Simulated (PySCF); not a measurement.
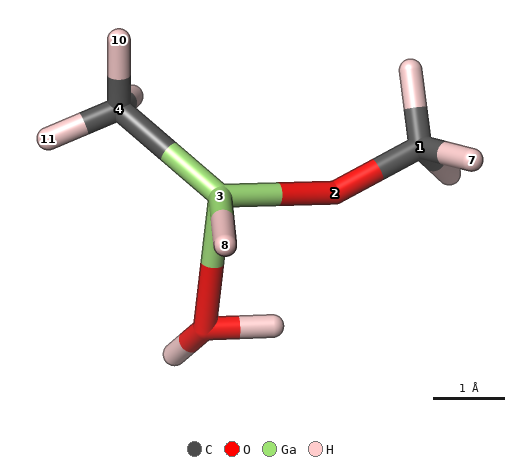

Fig. 1: The structure as given in the input (stick view, seen on its broad side; atoms are numbered from 1 in the order of the input). Sticks mark near contacts.

Geometry relaxation, with input and output: C2H9GaO2 (part 1 of 2)

The run: geometry relaxation of C2H9GaO2. Method and program: PBE0-D3(BJ)/ma-def2-SVP geometry optimisation, gas phase (PySCF 2.14.0).

**Input file**
```
{"job": {"xc": "PBE0", "basis": "ma-def2-SVP", "d3": "d3bj", "grid": 1, "kind": "geom"}, "charge": 0, "multiplicity": 1}
C     -2.138021    -0.479122     0.334522
O     -1.004175    -0.077073    -0.388286
Ga     0.577141     0.736062    -0.499794
C      2.149124    -0.024692     0.530465
H     -2.536822    -1.401951    -0.102789
H     -1.899226    -0.670680     1.383985
H     -2.913151     0.291631     0.288763
H      0.381945     2.169345    -1.049918
H      2.033042    -1.108690     0.616006
H      2.214261     0.377312     1.543297
H      3.099817     0.179585     0.037017
O      0.673070    -0.119802    -2.487402
H     -0.270961    -0.316969    -2.384503
H      1.099499    -0.841158    -2.961850
```

The first line tells a small driver script what to run in PySCF; the rest is the geometry in Å.

Run as:
```bash
OMP_NUM_THREADS=1 python <driver script> task.json out
```

**The program's output**
```
step   0  E = -2156.02887098  max force = 0.030644
step   1  E = -2156.03741254  max force = 0.008219
step   2  E = -2156.03908078  max force = 0.004996
step   3  E = -2156.04054461  max force = 0.009721
step   4  E = -2156.04124806  max force = 0.004711
step   5  E = -2156.04154471  max force = 0.001780
step   6  E = -2156.04158857  max force = 0.001000
step   7  E = -2156.04163258  max force = 0.001709
step   8  E = -2156.04168284  max force = 0.001875
step   9  E = -2156.04174132  max force = 0.001694
step  10  E = -2156.04181475  max force = 0.001214
step  11  E = -2156.04192992  max force = 0.001866
step  12  E = -2156.04209678  max force = 0.002653
step  13  E = -2156.04224073  max force = 0.002468
step  14  E = -2156.04163594  max force = 0.004564
step  15  E = -2156.04265474  max force = 0.001621
step  16  E = -2156.04280431  max force = 0.003076
step  17  E = -2156.04294577  max force = 0.002007
step  18  E = -2156.04307414  max force = 0.000692
step  19  E = -2156.04302730  max force = 0.001561
step  20  E = -2156.04308062  max force = 0.000955
step  21  E = -2156.04309396  max force = 0.000390
optimisation converged
```

**Trajectory as extended XYZ (Å, eV, eV/Å), 22 frames, from step=0 to step=21**
```
14
Properties=species:S:1:pos:R:3:forces:R:3 step=0 energy=-58668.53388
C    -2.1380   -0.4791    0.3345    1.1292   0.3628  -0.6149
O    -1.0042   -0.0771   -0.3883   -1.2568  -0.8775  -0.1743
Ga    0.5771    0.7361   -0.4998    1.5758   0.2404   0.8483
C     2.1491   -0.0247    0.5305   -0.8645   0.1264  -0.5144
H    -2.5368   -1.4020   -0.1028   -0.1768  -0.2261  -0.0273
H    -1.8992   -0.6707    1.3840    0.0140  -0.1012   0.4231
H    -2.9131    0.2916    0.2888   -0.3403   0.2282   0.0485
H     0.3820    2.1694   -1.0499    0.0753   0.3951  -0.0314
H     2.0330   -1.1087    0.6160   -0.0199  -0.2782   0.0206
H     2.2143    0.3773    1.5433   -0.0792   0.2029   0.2889
H     3.0998    0.1796    0.0370    0.2717   0.1240  -0.2379
O     0.6731   -0.1198   -2.4874   -0.0558   0.1943  -0.1021
H    -0.2710   -0.3170   -2.3845   -0.2732  -0.3187  -0.1323
H     1.0995   -0.8412   -2.9619    0.0003  -0.0725   0.2052
14
Properties=species:S:1:pos:R:3:forces:R:3 step=1 energy=-58668.76631
C    -2.0520   -0.4725    0.3294   -0.0159   0.0459  -0.0191
O    -1.0352   -0.1409   -0.5429    0.3912   0.0272  -0.4226
Ga    0.5896    0.7608   -0.5284   -0.0183  -0.0094   0.1264
C     2.0671   -0.0336    0.5186   -0.1543  -0.1076  -0.0869
H    -2.5308   -1.4132   -0.0036   -0.0509   0.0147   0.0840
H    -1.7064   -0.6309    1.3693    0.0161  -0.0118   0.0408
H    -2.8386    0.3075    0.3548   -0.0432  -0.0044   0.0681
H     0.4482    2.2457   -1.0259    0.0145  -0.0130   0.1010
H     1.9531   -1.1270    0.5831   -0.0023   0.0020   0.0014
H     2.0852    0.3583    1.5481   -0.0204   0.0444  -0.0237
H     3.0448    0.1850    0.0615   -0.0123   0.0468  -0.0085
O     0.6431   -0.1100   -2.5102   -0.1931   0.1672  -0.1265
H    -0.3080   -0.3309   -2.4468    0.0590  -0.1516   0.1149
H     1.1053   -0.8845   -2.8468    0.0298  -0.0502   0.1509
14
Properties=species:S:1:pos:R:3:forces:R:3 step=2 energy=-58668.81170
C    -2.0211   -0.4674    0.3061    0.0357   0.0886   0.1223
O    -1.0187   -0.1321   -0.5874   -0.1241  -0.1827  -0.2569
Ga    0.5874    0.7793   -0.5372    0.0770   0.1482  -0.0107
C     2.0374   -0.0383    0.5029   -0.0184  -0.1043   0.0089
H    -2.5227   -1.4020   -0.0083    0.0134   0.0188  -0.0151
H    -1.6438   -0.6375    1.3346    0.0033  -0.0125   0.0068
H    -2.8032    0.3157    0.3728    0.0127   0.0047  -0.0017
H     0.4464    2.2710   -1.0036    0.0196   0.0188   0.0865
H     1.9184   -1.1319    0.5531    0.0086   0.0107   0.0061
H     2.0441    0.3468    1.5349    0.0097   0.0132  -0.0010
H     3.0185    0.1882    0.0571    0.0025   0.0174   0.0109
O     0.6271   -0.1084   -2.4989   -0.0270   0.0600  -0.2461
H    -0.3054   -0.3760   -2.3737   -0.1419  -0.0761   0.1659
H     1.1009   -0.8934   -2.7923    0.1291  -0.0048   0.1240
14
Properties=species:S:1:pos:R:3:forces:R:3 step=3 energy=-58668.85153
C    -1.9636   -0.4520    0.2739   -0.0199   0.0296   0.2165
O    -1.0143   -0.1287   -0.6850   -0.4999  -0.3052   0.0827
Ga    0.5677    0.8155   -0.5761    0.2817   0.3360  -0.0933
C     1.9785   -0.0532    0.4642    0.0726   0.0070   0.0829
H    -2.5126   -1.3682   -0.0086    0.0211   0.0085  -0.0744
H    -1.5157   -0.6484    1.2707    0.0008  -0.0028  -0.0470
H    -2.7190    0.3480    0.4143    0.0528   0.0082  -0.0591
H     0.4204    2.3256   -0.9600    0.0202   0.0326   0.0563
H     1.8559   -1.1466    0.4831    0.0103  -0.0025   0.0059
H     1.9626    0.3116    1.5035    0.0231  -0.0318   0.0227
H     2.9693    0.1908    0.0498    0.0175  -0.0277   0.0128
O     0.5891   -0.1118   -2.5002    0.2314  -0.2205  -0.2592
H    -0.2757   -0.4730   -2.1968   -0.4633   0.0412   0.0537
H     1.1228   -0.8957   -2.6725    0.2516   0.1274  -0.0007
14
Properties=species:S:1:pos:R:3:forces:R:3 step=4 energy=-58668.87068
C    -1.9592   -0.4511    0.2978    0.0239   0.0577   0.1199
O    -1.0250   -0.1377   -0.6801   -0.2422  -0.1826  -0.0409
Ga    0.5631    0.8185   -0.5919    0.1083   0.1236  -0.0380
C     1.9638   -0.0561    0.4659    0.0695   0.0278   0.0284
H    -2.5202   -1.3628    0.0243    0.0141   0.0053  -0.0569
H    -1.4947   -0.6483    1.2861   -0.0011  -0.0076  -0.0249
H    -2.7039    0.3569    0.4453    0.0241   0.0076  -0.0279
H     0.4167    2.3313   -0.9650    0.0167   0.0167   0.0237
H     1.8373   -1.1491    0.4840   -0.0012   0.0003  -0.0033
H     1.9399    0.3069    1.5059    0.0081  -0.0176   0.0109
H     2.9606    0.1825    0.0627    0.0203  -0.0262   0.0170
O     0.6029   -0.1171   -2.5259   -0.0729  -0.1213  -0.0634
H    -0.2800   -0.4761   -2.2574   -0.0483   0.0355   0.0101
H     1.1639   -0.8838   -2.6915    0.0806   0.0808   0.0452
14
Properties=species:S:1:pos:R:3:forces:R:3 step=5 energy=-58668.87875
C    -1.9539   -0.4439    0.3044   -0.0053   0.0212   0.0135
O    -1.0415   -0.1467   -0.6995   -0.0126  -0.0608   0.0099
Ga    0.5543    0.8205   -0.6071    0.0178   0.0015  -0.0323
C     1.9609   -0.0556    0.4547    0.0145   0.0376  -0.0155
H    -2.5473   -1.3342    0.0292   -0.0074   0.0062  -0.0115
H    -1.4663   -0.6689    1.2749   -0.0027  -0.0084  -0.0065
H    -2.6689    0.3846    0.4784    0.0042   0.0053   0.0045
H     0.4053    2.3391   -0.9522    0.0087   0.0137  -0.0010
H     1.8363   -1.1489    0.4674   -0.0018  -0.0093  -0.0015
H     1.9318    0.3004    1.4972   -0.0081  -0.0096  -0.0008
H     2.9617    0.1841    0.0612    0.0002  -0.0143   0.0009
O     0.5874   -0.1333   -2.5354   -0.0894  -0.0259   0.0485
H    -0.2864   -0.5103   -2.2483    0.0915   0.0248  -0.0275
H     1.1918   -0.8730   -2.6647   -0.0098   0.0179   0.0193
14
Properties=species:S:1:pos:R:3:forces:R:3 step=6 energy=-58668.87994
C    -1.9529   -0.4414    0.3092   -0.0148   0.0157  -0.0274
O    -1.0457   -0.1512   -0.7020    0.0514  -0.0226   0.0313
Ga    0.5520    0.8216   -0.6144   -0.0305  -0.0024  -0.0262
C     1.9598   -0.0543    0.4463    0.0088   0.0127  -0.0146
H    -2.5659   -1.3167    0.0284   -0.0088   0.0077   0.0003
H    -1.4602   -0.6868    1.2717    0.0028  -0.0081   0.0002
H    -2.6502    0.3988    0.4981    0.0018   0.0041   0.0122
H     0.4027    2.3422   -0.9544    0.0036  -0.0015  -0.0026
H     1.8340   -1.1478    0.4581   -0.0023  -0.0033  -0.0011
H     1.9293    0.2994    1.4895   -0.0047  -0.0049  -0.0013
H     2.9617    0.1829    0.0546   -0.0001  -0.0048  -0.0001
O     0.5834   -0.1393   -2.5349   -0.0378   0.0202   0.0482
H    -0.2836   -0.5234   -2.2399    0.0393  -0.0023  -0.0238
H     1.2008   -0.8700   -2.6501   -0.0084  -0.0105   0.0048
14
Properties=species:S:1:pos:R:3:forces:R:3 step=7 energy=-58668.88114
C    -1.9553   -0.4377    0.3157   -0.0206   0.0161  -0.0483
O    -1.0483   -0.1568   -0.6983    0.0879   0.0020   0.0436
Ga    0.5500    0.8216   -0.6205   -0.0613  -0.0055  -0.0145
C     1.9645   -0.0509    0.4348   -0.0051  -0.0170  -0.0106
H    -2.5991   -1.2857    0.0206   -0.0085   0.0077   0.0094
H    -1.4624   -0.7199    1.2678    0.0040  -0.0081   0.0067
H    -2.6232    0.4205    0.5280    0.0004   0.0025   0.0170
H     0.3993    2.3424   -0.9609   -0.0031  -0.0096  -0.0006
H     1.8377   -1.1447    0.4471   -0.0019   0.0025  -0.0012
H     1.9356    0.3008    1.4787    0.0016   0.0019  -0.0008
H     2.9663    0.1834    0.0413   -0.0014   0.0079  -0.0014
O     0.5776   -0.1484   -2.5287    0.0339   0.0483   0.0067
H    -0.2839   -0.5400   -2.2330   -0.0175  -0.0217   0.0014
H     1.2066   -0.8706   -2.6326   -0.0083  -0.0270  -0.0074
14
Properties=species:S:1:pos:R:3:forces:R:3 step=8 energy=-58668.88251
C    -1.9599   -0.4313    0.3267   -0.0181   0.0191  -0.0423
O    -1.0488   -0.1662   -0.6874    0.0964   0.0073   0.0307
Ga    0.5469    0.8188   -0.6273   -0.0708   0.0082   0.0152
C     1.9721   -0.0472    0.4187   -0.0113  -0.0394  -0.0022
H    -2.6471   -1.2375    0.0130   -0.0051   0.0053   0.0086
H    -1.4732   -0.7655    1.2652    0.0037  -0.0063   0.0072
H    -2.5843    0.4511    0.5712    0.0033   0.0019   0.0125
H     0.3905    2.3385   -0.9704   -0.0087  -0.0100   0.0013
H     1.8463   -1.1414    0.4315    0.0008   0.0069  -0.0015
H     1.9466    0.3022    1.4634    0.0071   0.0071  -0.0007
H     2.9720    0.1873    0.0210   -0.0008   0.0157  -0.0015
O     0.5735   -0.1595   -2.5225    0.0726   0.0367  -0.0271
H    -0.2817   -0.5610   -2.2262   -0.0669  -0.0250   0.0167
H     1.2123   -0.8744   -2.6167   -0.0022  -0.0274  -0.0169
14
Properties=species:S:1:pos:R:3:forces:R:3 step=9 energy=-58668.88410
C    -1.9666   -0.4220    0.3404   -0.0236   0.0253  -0.0161
O    -1.0442   -0.1807   -0.6684    0.0630  -0.0120   0.0109
Ga    0.5438    0.8128   -0.6306   -0.0396   0.0211   0.0377
C     1.9870   -0.0428    0.3992   -0.0152  -0.0419   0.0058
H    -2.7060   -1.1698    0.0021   -0.0023   0.0020   0.0066
H    -1.4988   -0.8208    1.2635    0.0031  -0.0025   0.0012
H    -2.5328    0.4886    0.6215    0.0045  -0.0007   0.0066
H     0.3756    2.3302   -0.9784   -0.0124  -0.0061   0.0051
H     1.8669   -1.1378    0.4120    0.0038   0.0082  -0.0027
H     1.9693    0.3039    1.4450    0.0093   0.0092  -0.0009
H     2.9820    0.1976   -0.0074   -0.0005   0.0169  -0.0024
O     0.5652   -0.1753   -2.5142    0.0871   0.0053  -0.0662
H    -0.2863   -0.5843   -2.2197   -0.0706  -0.0108   0.0331
H     1.2102   -0.8855   -2.6050   -0.0068  -0.0140  -0.0188
14
Properties=species:S:1:pos:R:3:forces:R:3 step=10 energy=-58668.88610
C    -1.9791   -0.4074    0.3579   -0.0196   0.0268   0.0245
O    -1.0361   -0.2047   -0.6396    0.0148  -0.0511  -0.0197
Ga    0.5404    0.7989   -0.6285    0.0137   0.0475   0.0499
C     2.0125   -0.0391    0.3743   -0.0131  -0.0296   0.0106
H    -2.7755   -1.0800   -0.0073    0.0022  -0.0017  -0.0019
H    -1.5468   -0.8767    1.2654    0.0001   0.0037  -0.0057
H    -2.4722    0.5336    0.6753    0.0069  -0.0006  -0.0060
H     0.3502    2.3133   -0.9771   -0.0125   0.0043   0.0074
H     1.9072   -1.1355    0.3845    0.0087   0.0046  -0.0019
H     2.0071    0.3032    1.4218    0.0053   0.0066  -0.0019
H     2.9971    0.2181   -0.0470   -0.0016   0.0100  -0.0044
O     0.5532   -0.1955   -2.5080    0.0524  -0.0390  -0.0624
H    -0.2935   -0.6109   -2.2090   -0.0532   0.0145   0.0274
H     1.2007   -0.9034   -2.6025   -0.0041   0.0041  -0.0156
14
Properties=species:S:1:pos:R:3:forces:R:3 step=11 energy=-58668.88923
C    -1.9928   -0.3878    0.3776   -0.0208   0.0303   0.0503
O    -1.0196   -0.2419   -0.6002   -0.0538  -0.0959  -0.0281
Ga    0.5391    0.7800   -0.6196    0.0755   0.0552   0.0335
C     2.0480   -0.0376    0.3438   -0.0019   0.0016   0.0092
H    -2.8383   -0.9798   -0.0154    0.0036  -0.0067  -0.0064
H    -1.6150   -0.9157    1.2773    0.0004   0.0099  -0.0129
H    -2.4093    0.5826    0.7157    0.0041   0.0001  -0.0129
H     0.3164    2.2914   -0.9623   -0.0104   0.0094   0.0108
H     1.9658   -1.1357    0.3472    0.0084   0.0009  -0.0031
H     2.0600    0.2975    1.3936   -0.0004   0.0010  -0.0021
H     3.0166    0.2458   -0.0975    0.0003  -0.0019  -0.0043
O     0.5306   -0.2201   -2.5013    0.0106  -0.0556  -0.0482
H    -0.3125   -0.6364   -2.1909   -0.0052   0.0334   0.0198
H     1.1764   -0.9283   -2.6079   -0.0103   0.0183  -0.0057
```

Timing: the PBE0-D3(BJ)/ma-def2-SVP geometry optimisation behind this (14 atoms in its input) needed 3.3 min of wall time on one thread of Arm Neoverse V2, with a peak memory of 0.6 GiB. The host was shared, so the time is rough.
